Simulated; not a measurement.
# What relaxation does to 56SiO₂–26Al₂O₃–18BaO (mol %) glass

A 56SiO₂–26Al₂O₃–18BaO (mol %) glass at 3.16 g/cm³. 114 atoms were melted at 4000 K with the pair potential of Pedone and co-workers (2006) and cooled to 300 K at 20 K/ps. After that the atoms were relaxed with PBE in the fixed cell. At this density PBE finds a pressure of 2.1 GPa: the cell would rather grow. The plots compare the cell that the potential left with the relaxed one, as smoothed shares.

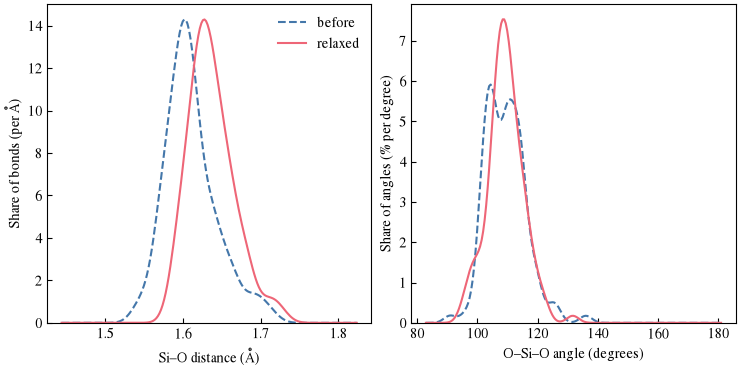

The mean Si–O bond goes from 1.610 to 1.637 Å, and its spread from 0.033 to 0.029 Å. The O–Si–O angles average 109.3° before and 109.4° after, with standard deviations of 6.7° and 5.9°. The relaxation frees 41 meV per atom. No Si atom changes its number of O neighbours.

Unless a measurement is named, the values are calculated.

Wall times of the underlying runs (PBE, Ba6Al18Si19O71, 114 atoms, k-mesh 1×1×1, cutoff 420 eV), all on 4 threads of Arm Neoverse V1, shared host:

| run | wall time |
| --- | --- |
| SCF | 16 s |
| relaxation of atoms | 1.9 min |
